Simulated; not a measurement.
## Single-point calculation, with input and output: MnGe

MnGe (P2₁3, 8 atoms in the cell), computed with DFT r2SCAN, scalar-relativistic, plane waves, PAW, spin-polarised.

The structure was built on a prototype by a generator; it need not be a known phase. Figures and captions count atoms from 1; the log counts them from 0 in places.

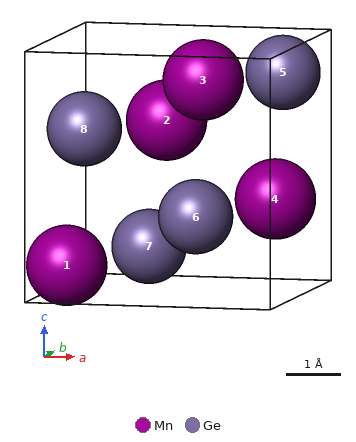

Figure 1. The structure as given in the input (spheres-only view of the cell of the calculation, seen slightly off an axis; atoms are numbered from 1 in the order of the input).

### Input
```yaml
crystal:
  lattice:
    - [4.7575403503, 0.0, 0.0]
    - [0.0, 4.7575403503, 0.0]
    - [0.0, 0.0, 4.7575403503]
  atoms:
    - { symbol: Mn, position: [0.13661417, 0.13661417, 0.13661417], spin: 2.31 }
    - { symbol: Mn, position: [0.36338583, 0.86338583, 0.63661417], spin: 2.31 }
    - { symbol: Mn, position: [0.63661417, 0.36338583, 0.86338583], spin: 2.31 }
    - { symbol: Mn, position: [0.86338583, 0.63661417, 0.36338583], spin: 2.31 }
    - { symbol: Ge, position: [0.8429905396, 0.8429905396, 0.8429905396] }
    - { symbol: Ge, position: [0.6570094604, 0.1570094604, 0.3429905396] }
    - { symbol: Ge, position: [0.3429905396, 0.6570094604, 0.1570094604] }
    - { symbol: Ge, position: [0.1570094604, 0.3429905396, 0.6570094604] }
basis:
  ecutwfc: 500
kpoints:
  mp_grid: { grid: [8, 8, 8] }
  band_path:
    path:
      - [0.0, 0.0, 0.0]
      - [0.0, 0.5, 0.0]
      - [0.5, 0.5, 0.0]
      - [0.5, 0.5, 0.5]
      - [0.5, 0.0, 0.0]
    npoints: 1
hamiltonian:
  xc: r2scan
scf:
  occupations: { method: gaussian, width: 0.1 }
  n_extra_bands: 7
output:
  forces: true
  stress: true
  eigenvalues: true
  populations: true
magnetization:
  spin_polarized: true
```

Launched with:
```bash
dft run input.yaml --threads 2 --pin off --max-ram 5120MiB --backend cpu --events-out ev --progress --plain --runs-dir out
```

### Log
```
Warning: the band count 65 (scf.n_extra_bands) hosts the net moment |M| = 9.2400 μB (N_el = 116) but caps the reachable moment at 2·n_bands − N_el = 14.0000 μB, below the 76 bands that the automatic rule leaves for it — a moment growing past the seed, or the majority channel's smearing tail, pins there with fewer empty majority states than that count leaves; raise or omit scf.n_extra_bands unless the cap is intended
scf.n_extra_bands = 7 over 58 filled bands (N_el = 116.0): the run solves 65 bands
Engine: dft, x86_64-unknown-linux-gnu
Pseudopotentials: kind: paw
Pseudopotential: Mn, paw, valence charge 15, recommended cutoff 500 eV (meta_gga), Mn.paw
Pseudopotential: Ge, paw, valence charge 14, recommended cutoff 500 eV (meta_gga), Ge.paw
Functional definition: r2SCAN
  parameter k0 = 0.174
  parameter k1 = 0.065
  parameter a1 = 4.9479
  exchange = r2scan_x(k0 = k0, k1 = k1, a1 = a1)
  correlation = r2scan_c
Crystal: 8 atoms, lattice volume = 107.683 Å³
Basis set: ecut = 500 eV, 2777 PW (Γ), exchange–correlation on 144×144×144 points (64 copies of the dense FFT grid, shifted against one another)
Bands: 65, of which v1, the nominal top of the filled ones, is band 58 counted from 1 (57 counted from 0)
Symmetry: 12 space group operations
Space group: P213 (ITA 198), of the structure as read, at distance tolerance 4.8e-5 Å
Magnetic group: BNS 198.9 (UNI 1511), of the structure as read, at distance tolerance 4.8e-5 Å
k-points: 45 of 512 (time reversal used)
Non-local potential: Mn, projectors of the file, l = 0: 3, l = 1: 2, l = 2: 3, l = 3: 1
Non-local potential: Ge, projectors of the file, l = 0: 2, l = 1: 2, l = 2: 3, l = 3: 1
PAW form: soft (Blöchl's): semilocal exchange-correlation on the pseudo side does not see the compensation charge
PAW frozen core: Mn, regenerated for the run's functional (the file was generated under x = pbe(κ = 0.804, μ = 0.2195149727645171), c = pbe(β = 0.06672455060314922))
PAW frozen core: Ge, regenerated for the run's functional (the file was generated under x = pbe(κ = 0.804, μ = 0.2195149727645171), c = pbe(β = 0.06672455060314922))
PAW one-centre angular grid: Mn, 590 points (default); XC on 160 Gauss nodes
PAW one-centre angular grid: Ge, 590 points (default); XC on 160 Gauss nodes
Initial density: superposition of atomic densities (chi_scale 0.1, normalization cell)
Starting moments: Σ|m| = 9.24 μB on 4 of 8 sites
Initial wavefunctions: pseudopotential atomic-orbital guess
Functional: x = r2scan, c = r2scan; τ floored in thin density (d = 2e-4 eV/Å³)
iter 1 solved again at ethr=1.12e-3 eV; its pass at ethr=3.10e-3 eV (dr2=1.29e0 eV) is discarded
SCF iter   1: F=—  HF=-32825.581389 eV  |F-HF|=—  |Δ(HF+E_count)|=         —  Δρ=5.41e-2 (↑3.22e-2 ↓5.41e-2)  dr2=6.30e0  dr2_τ=1.79e-2  dr2_m=2.01e-1  M=8.427 μB ∫|m|=9.703 μB  β_m=1.00  ethr=1.12e-3  ⟨swp⟩=2.1  Hψ=29571  notcnv=0
Mixer restart at iter 1: flushing history
preconditioner: auto → Kerker (q_TF=auto, 2.762 Å⁻¹)  [metal: Δε(μ)=0.012 eV  Ē_g=15.308 eV  σ=0.100 eV  W_gap=0.07  n_scr=32 (ndim 8)  ℏωp=32.8 eV  f_vac=0.000  D(μ)=3.13/eV (n_scr^D=26)]
spin=Collinear: Kerker preconditioning applied to the charge; magnetization (m = ρ↑ − ρ↓) channel mixes plain (no charge-response kernel on spin).
SCF iter   2: F=—  HF=-32818.985596 eV  |F-HF|=—  |Δ(HF+E_count)|=    6.60e0  Δρ=4.80e-2 (↑4.80e-2 ↓2.13e-2)  dr2=5.30e0  dr2_τ=1.39e-2  dr2_m=2.29e-1  M=8.562 μB ∫|m|=10.498 μB  β_m=1.00  ethr=1.12e-3  ⟨swp⟩=3.5  Hψ=13957  notcnv=0  defer=60  κ⁻¹=1.0e0(r=1)
SCF iter   3: F=—  HF=-32822.275714 eV  |F-HF|=—  |Δ(HF+E_count)|=    3.29e0  Δρ=2.98e-2 (↑2.98e-2 ↓1.75e-2)  dr2=2.84e0  dr2_τ=7.17e-3  dr2_m=5.63e-2  M=8.524 μB ∫|m|=10.605 μB  β_m=1.00  ethr=1.12e-3  ⟨swp⟩=2.1  Hψ=8548  notcnv=0  defer=60  κ⁻¹=3.4e-3(r=2)
SCF iter   4: F=—  HF=-32826.768886 eV  |F-HF|=—  |Δ(HF+E_count)|=    4.49e0  Δρ=1.30e-2 (↑1.30e-2 ↓8.80e-3)  dr2=7.51e-1  dr2_τ=7.45e-4  dr2_m=1.79e-2  M=8.573 μB ∫|m|=10.952 μB  β_m=1.00  ethr=1.12e-3  ⟨swp⟩=2.6  Hψ=8899  notcnv=0  defer=60  κ⁻¹=1.4e-3(r=3)
SCF iter   5: F=—  HF=-32827.180507 eV  |F-HF|=—  |Δ(HF+E_count)|=   4.12e-1  Δρ=1.01e-2 (↑1.01e-2 ↓8.21e-3)  dr2=1.88e-1  dr2_τ=3.50e-3  dr2_m=2.68e-3  M=8.851 μB ∫|m|=11.632 μB  β_m=1.00  ethr=6.48e-4  ⟨swp⟩=2.8  Hψ=9767  notcnv=0  defer=60  κ⁻¹=3.6e-4(r=4)
SCF iter   6: F=—  HF=-32827.616781 eV  |F-HF|=—  |Δ(HF+E_count)|=         —  Δρ=6.65e-3 (↑3.83e-3 ↓6.65e-3)  dr2=1.46e-2  dr2_τ=3.57e-4  dr2_m=2.34e-2  M=9.305 μB ∫|m|=11.969 μB  β_m=1.00  ethr=1.62e-4  ⟨swp⟩=2.0  Hψ=12125  notcnv=0  defer=60
Mixer restart at iter 6: flushing history
SCF iter   7: F=—  HF=-32827.810816 eV  |F-HF|=—  |Δ(HF+E_count)|=   1.94e-1  Δρ=3.84e-3 (↑1.63e-3 ↓3.84e-3)  dr2=1.95e-2  dr2_τ=1.88e-4  dr2_m=3.06e-3  M=9.389 μB ∫|m|=12.073 μB  β_m=1.00  ethr=1.26e-5  ⟨swp⟩=2.0  Hψ=11008  notcnv=0  defer=60  κ⁻¹=1.0e0(r=1)
SCF iter   8: F=—  HF=-32827.946682 eV  |F-HF|=—  |Δ(HF+E_count)|=   1.36e-1  Δρ=2.91e-3 (↑1.30e-3 ↓2.91e-3)  dr2=1.54e-2  dr2_τ=9.74e-5  dr2_m=1.44e-3  M=9.460 μB ∫|m|=12.156 μB  β_m=1.00  ethr=1.26e-5  ⟨swp⟩=1.5  Hψ=6847  notcnv=0  defer=60  κ⁻¹=5.5e-2(r=2)
SCF iter   9: F=—  HF=-32828.046348 eV  |F-HF|=—  |Δ(HF+E_count)|=   9.97e-2  Δρ=1.02e-3 (↑9.91e-4 ↓1.02e-3)  dr2=3.10e-3  dr2_τ=3.33e-5  dr2_m=4.82e-5  M=9.652 μB ∫|m|=12.392 μB  β_m=1.00  ethr=1.26e-5  ⟨swp⟩=2.0  Hψ=11462  notcnv=0  defer=60  κ⁻¹=5.3e-3(r=3)
SCF iter  10: F=—  HF=-32828.056280 eV  |F-HF|=—  |Δ(HF+E_count)|=   9.93e-3  Δρ=1.11e-3 (↑7.44e-4 ↓1.11e-3)  dr2=1.46e-3  dr2_τ=1.02e-5  dr2_m=5.90e-4  M=9.571 μB ∫|m|=12.305 μB  β_m=1.00  ethr=2.67e-6  ⟨swp⟩=2.0  Hψ=12085  notcnv=0  defer=60  κ⁻¹=1.2e-3(r=4)
SCF iter  11: F=—  HF=-32828.067946 eV  |F-HF|=—  |Δ(HF+E_count)|=   1.17e-2  Δρ=2.78e-4 (↑1.91e-4 ↓2.78e-4)  dr2=1.95e-4  dr2_τ=1.19e-6  dr2_m=3.80e-6  M=9.637 μB ∫|m|=12.404 μB  β_m=1.00  ethr=1.26e-6  ⟨swp⟩=2.0  Hψ=11644  notcnv=0  defer=60  κ⁻¹=8.5e-4(r=5)
SCF iter  12: F=—  HF=-32828.067769 eV  |F-HF|=—  |Δ(HF+E_count)|=   1.76e-4  Δρ=1.26e-4 (↑1.12e-4 ↓1.26e-4)  dr2=4.01e-5  dr2_τ=5.33e-7  dr2_m=4.00e-7  M=9.636 μB ∫|m|=12.402 μB  β_m=1.00  ethr=1.68e-7  ⟨swp⟩=2.0  Hψ=7631  notcnv=0  defer=60  κ⁻¹=2.4e-4(r=6)
SCF iter  13: F=—  HF=-32828.068000 eV  |F-HF|=—  |Δ(HF+E_count)|=   2.31e-4  Δρ=8.48e-5 (↑8.48e-5 ↓6.26e-5)  dr2=2.27e-6  dr2_τ=1.05e-7  dr2_m=3.77e-6  M=9.643 μB ∫|m|=12.412 μB  β_m=1.00  ethr=3.45e-8  ⟨swp⟩=2.0  Hψ=11109  notcnv=0  defer=60  κ⁻¹=2.7e-5(r=7)
SCF iter  14: F=—  HF=-32828.067997 eV  |F-HF|=—  |Δ(HF+E_count)|=   2.92e-6  Δρ=2.75e-5 (↑2.52e-5 ↓2.75e-5)  dr2=1.69e-6  dr2_τ=1.31e-8  dr2_m=3.62e-8  M=9.642 μB ∫|m|=12.410 μB  β_m=1.00  ethr=1.96e-9  ⟨swp⟩=2.0  Hψ=11109  notcnv=0  defer=60  κ⁻¹=4.4e-6(r=8)
SCF iter  15: F=—  HF=-32828.068012 eV  |F-HF|=—  |Δ(HF+E_count)|=   1.46e-5  Δρ=2.03e-5 (↑9.28e-6 ↓2.03e-5)  dr2=3.45e-7  dr2_τ=6.66e-9  dr2_m=1.13e-7  M=9.641 μB ∫|m|=12.409 μB  β_m=1.00  ethr=1.46e-9  ⟨swp⟩=2.0  Hψ=9212  notcnv=0  defer=60  κ⁻¹=1.6e-6(r=8)
SCF iter  16: F=—  HF=-32828.068016 eV  |F-HF|=—  |Δ(HF+E_count)|=   4.67e-6  Δρ=5.91e-6 (↑3.22e-6 ↓5.91e-6)  dr2=3.22e-8  dr2_τ=4.08e-10  dr2_m=1.11e-8  M=9.641 μB ∫|m|=12.409 μB  β_m=1.00  ethr=2.98e-10  ⟨swp⟩=2.0  Hψ=11102  notcnv=0  defer=60  κ⁻¹=3.7e-7(r=8)
SCF iter  17: F=—  HF=-32828.068017 eV  |F-HF|=—  |Δ(HF+E_count)|=   1.96e-7  Δρ=2.66e-6 (↑2.00e-6 ↓2.66e-6)  dr2=9.76e-9  dr2_τ=2.02e-10  dr2_m=1.26e-9  M=9.641 μB ∫|m|=12.408 μB  β_m=1.00  ethr=2.77e-11  ⟨swp⟩=2.0  Hψ=11108  notcnv=0  defer=60  κ⁻¹=1.9e-7(r=8)
SCF iter  18: F=-32828.068017 eV  HF=-32828.068017 eV  |F-HF|=3.38e-9  |Δ(HF+E_count)|=   1.16e-7  Δρ=1.48e-6 (↑1.48e-6 ↓7.96e-7)  dr2=4.68e-9  dr2_τ=2.46e-11  dr2_m=2.48e-10  M=9.641 μB ∫|m|=12.408 μB  ethr=8.41e-12  ⟨swp⟩=4.4  Hψ=20978  notcnv=0
SCF 1 converged in 18 iterations: F = -32828.068017 eV  dr2 = 4.68e-9
  greatest PAW one-centre occupation: 1.003 electrons in one spin orbital (limit 2), on the Mn atom at site 3 (counted from 0), in its partial waves of l = 1
```

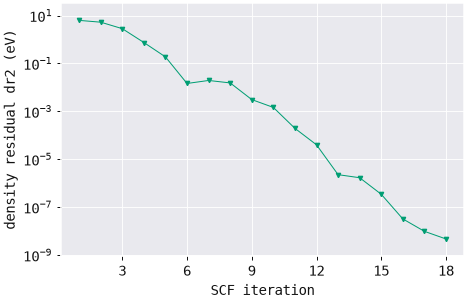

Figure 2. Convergence of the self-consistent field: density residual dr2 against the SCF iteration. The residual falls almost steadily, with no more than small rises.

```
this state was not tested for a lower state beside it, because the mixer in use, unlike msr1, does not test its closes by its own steps (another_mixer; see scf.mixing.algorithm and scf.lower_state_search)
NSCF: frozen V_eff on 5 k-points
SCF converged after 18 iterations
Magnetization: 9.6410 μB (62.8205 up, 53.1795 down)
Absolute magnetization: 12.4083 μB (∫|ρ↑−ρ↓|, with the PAW one-centre terms)
Spin contamination: 0.7196 ħ² per cell (⟨S²⟩ above its minimum at these occupations)
Per-site moments (μB) at R_I (Å): [(2.6701599029317267, 0.9980632501453646), (2.6701599029317244, 0.9980632501453648), (2.670159902931726, 0.9980632501453648), (2.6701599029317276, 0.9980632501453648), (-0.16120842275740943, 0.9980632501453646), (-0.16120842275740901, 0.9980632501453648), (-0.16120842275740868, 0.9980632501453648), (-0.1612084227574088, 0.9980632501453648)]
Free energy (F): -32828.068017 eV
Harris-Foulkes:  -32828.068017 eV  (|F-HF|=3.38e-9)
Internal energy: -32828.048456 eV  (E = F + TS)
E sigma→0 (E₀):  -32828.058237 eV
Entropy (-TS):   -0.019560 eV (-2.445 meV/atom)
Fermi energy:    16.270386 eV
--- Per-component energies (eV) ---
  E_band       = -1150.395386
  E_kinetic    = 1681.259489
  E_local      = -14809.981535  (includes V_loc(G=0)·N_el)
  E_nonlocal   = 2663.176895
  E_hartree    = 6380.169308
  E_xc         = -721.757992
  E_vxc        = -927.803954  (∫ρ·V_xc dr)
  E_paw        = -13387.600544  (= ΣΔE_a)
  E_vpaw       = -2577.505270  (= ΣTr[D̂ρ^β])
  E_aug_tail   = 0.000048  (compensation charges beyond the density's cutoff)
  E_vtau       = 60.125487  (kinetic-family band-sum trace: ∫τ·v_τ [+ j·A + Jᵃ·Aᵃ] dr)
  E_ewald      = -14627.838889
  E_core_change = -5.475236  (= ΣΔE_core)
  E_smearing   = -0.019560  (= −TS)
  E_closure    = 0.000000  (closes the sum)
  Σ components = -32828.068017   (vs F -32828.068017, Δ=0.00e0)
--- Forces (eV/Å), atoms counted from 1 ---
  atom   1  Mn     0.07074586     0.07074586     0.07074586
  atom   2  Mn    -0.07074586    -0.07074586     0.07074586
  atom   3  Mn     0.07074586    -0.07074586    -0.07074586
  atom   4  Mn    -0.07074586     0.07074586    -0.07074586
  atom   5  Ge    -0.02087334    -0.02087334    -0.02087334
  atom   6  Ge     0.02087334     0.02087334    -0.02087334
  atom   7  Ge    -0.02087334     0.02087334     0.02087334
  atom   8  Ge     0.02087334    -0.02087334     0.02087334
  max |Σ_I F_I| component: 3.12e-17 eV/Å
--- Stress (GPa, compression-positive) ---
        2.639278      -0.000000       0.000000
       -0.000000       2.639278       0.000000
        0.000000       0.000000       2.639278
  P = ⅓ Tr σ = 2.6393 GPa (26.393 kbar)
--- Band table (eV; the first three rows and the last of 90) ---
  k-point 0 ↑: bands = ["-67.6901", "-67.6773", "-67.6773", "-67.6773", "-35.2513", "-35.2513", "-35.2513", "-35.2047", "-35.1823", "-35.1823", "-35.1823", "-35.1414", "-35.1414", "-35.1245", "-35.1245", "-35.1245", "-9.0314", "-9.0314", "-9.0314", "-9.0025", "-9.0025", "-9.0025", "-8.9845", "-8.9845", "-8.9845", "-8.9658", "-8.9658", "-8.9644", "-8.9421", "-8.9421", "-8.9421", "-8.9257", "-8.9257", "-8.9171", "-8.9171", "-8.9171", "2.7361", "7.5098", "7.5098", "7.5098", "11.0656", "11.0656", "11.0656", "12.2117", "12.2117", "12.2117", "12.4911", "12.8727", "12.8727", "13.0053", "13.0053", "13.0053", "13.7056", "13.7056", "13.7056", "14.6767", "14.6767", "14.7751", "14.7751", "14.7751", "15.3843", "15.3843", "15.3843", "17.6882", "17.6882"]
  k-point 1 ↑: bands = ["-67.6898", "-67.6788", "-67.6772", "-67.6763", "-35.2557", "-35.2519", "-35.2453", "-35.2060", "-35.1888", "-35.1838", "-35.1740", "-35.1410", "-35.1397", "-35.1261", "-35.1258", "-35.1237", "-9.0332", "-9.0307", "-9.0307", "-9.0035", "-9.0011", "-9.0000", "-8.9871", "-8.9859", "-8.9795", "-8.9688", "-8.9663", "-8.9610", "-8.9472", "-8.9439", "-8.9395", "-8.9297", "-8.9267", "-8.9234", "-8.9123", "-8.9098", "2.8422", "6.8435", "7.5716", "8.0081", "10.6400", "11.1326", "11.5095", "11.7388", "12.0131", "12.5225", "12.7107", "12.8833", "12.9186", "13.0057", "13.0160", "13.0374", "13.5877", "13.7089", "13.8264", "14.5631", "14.6351", "14.6554", "14.6959", "14.9934", "15.2563", "15.3514", "15.7827", "17.1803", "17.4787"]
  k-point 2 ↑: bands = ["-67.6887", "-67.6807", "-67.6769", "-67.6758", "-35.2581", "-35.2536", "-35.2382", "-35.2098", "-35.1930", "-35.1874", "-35.1647", "-35.1402", "-35.1358", "-35.1291", "-35.1282", "-35.1238", "-9.0345", "-9.0295", "-9.0292", "-9.0080", "-8.9994", "-8.9955", "-8.9899", "-8.9804", "-8.9765", "-8.9731", "-8.9678", "-8.9545", "-8.9537", "-8.9481", "-8.9390", "-8.9356", "-8.9298", "-8.9286", "-8.9053", "-8.9031", "3.1568", "6.0282", "7.7491", "8.3496", "10.3807", "11.2513", "11.3854", "11.6929", "11.9025", "12.4361", "12.9126", "12.9820", "12.9969", "13.0597", "13.0968", "13.1368", "13.5416", "13.6989", "13.8884", "14.3238", "14.4520", "14.5807", "14.7416", "14.9430", "15.2114", "15.2591", "16.5791", "16.8049", "17.1486"]
  k-point 44 ↓: bands = ["-63.7952", "-63.7952", "-63.7952", "-63.7952", "-31.3897", "-31.3897", "-31.3897", "-31.3897", "-31.3127", "-31.3127", "-31.3127", "-31.3127", "-31.2512", "-31.2512", "-31.2512", "-31.2512", "-9.0596", "-9.0596", "-9.0596", "-9.0596", "-9.0553", "-9.0553", "-9.0553", "-9.0553", "-9.0026", "-9.0026", "-9.0026", "-9.0026", "-8.9868", "-8.9868", "-8.9868", "-8.9868", "-8.9616", "-8.9616", "-8.9616", "-8.9616", "6.0480", "6.0480", "6.0480", "6.0480", "9.7157", "9.7157", "9.7157", "9.7157", "15.1687", "15.1687", "15.1687", "15.1687", "15.2193", "15.2193", "15.2193", "15.2193", "17.3757", "17.3757", "17.3757", "17.3757", "17.6759", "17.6759", "17.6759", "17.6759", "18.5045", "18.5045", "18.5045", "18.5045", "20.7562"]
--- Löwdin populations: 8 sites ---
  site symbol       q [e]    m [muB]
     0     Mn     14.4391     2.8368
     1     Mn     14.4391     2.8368
     2     Mn     14.4391     2.8368
     3     Mn     14.4391     2.8368
     4     Ge     14.3831    -0.3827
     5     Ge     14.3831    -0.3827
     6     Ge     14.3831    -0.3827
     7     Ge     14.3831    -0.3827
  spilling = 0.006131 (of n_electrons = 116.000000)
```

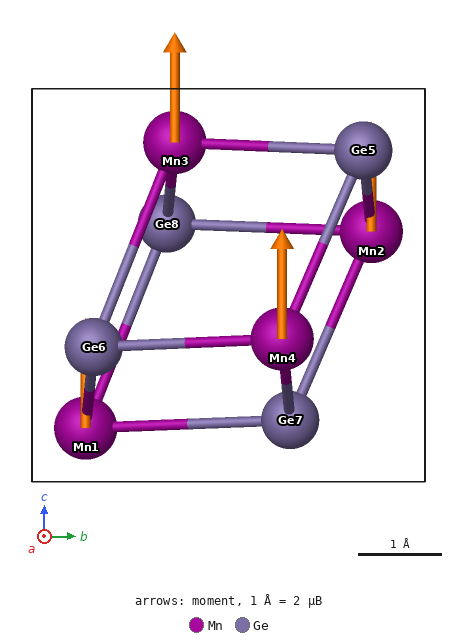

Figure 3. Magnetic moments of the sites as orange arrows (ball-and-stick view of the cell of the calculation, along the a axis; atoms are numbered from 1 in the order of the input); small moments hardly show. The run is collinear, so the axis drawn is arbitrary. Site moments: all 4 Mn atoms (2.67 μB); all 4 Ge atoms (−0.16 μB). They are counted near the atoms and needn't add up to the moment of the cell.

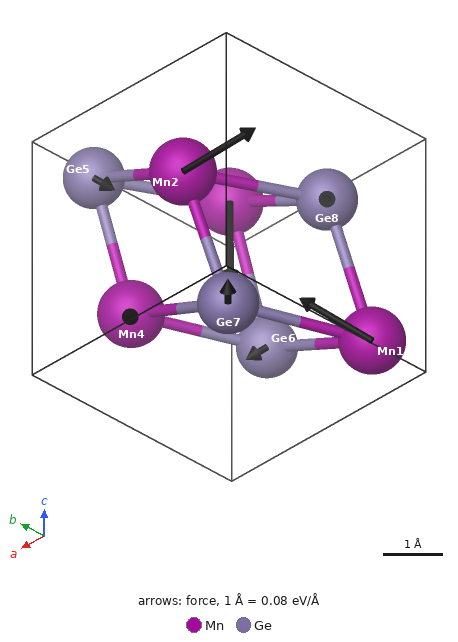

Figure 4. Forces on the atoms as black arrows (ball-and-stick view of the cell of the calculation, seen at an oblique angle; atoms are numbered from 1 in the order of the input). The largest act on all 4 Mn atoms (0.12 eV/Å). The geometry is not a stationary point of this energy.

### Summary

```json
{"quantity": "outcome", "value": "converged"}
{"quantity": "space group (tolerance 0.01 Å)", "value": "P2₁3 (198)"}
{"quantity": "electrons treated", "value": "116"}
{"quantity": "free energy", "value": "−32828.0680 eV"}
{"quantity": "Fermi energy", "value": "16.270 eV"}
{"quantity": "gap on the k-point mesh", "value": "none (metallic)"}
{"quantity": "net moment of the cell", "value": "9.64 μB"}
{"quantity": "integrated absolute moment", "value": "12.41 μB"}
{"quantity": "pressure", "value": "2.64 GPa"}
{"quantity": "largest force (length of the vector)", "value": "0.123 eV/Å"}
{"quantity": "hardware", "value": "2 threads of Intel Xeon @ 2.50GHz (Skylake/Cascade Lake), 189 GiB of memory available, shared host"}
{"quantity": "wall time", "value": "6 min (CPU time 8.3 min)"}
{"quantity": "peak memory", "value": "1 GiB"}
```

### Notes

The electronic state found may not be the lowest one. Notes on the run: the state was not tested for a lower one.
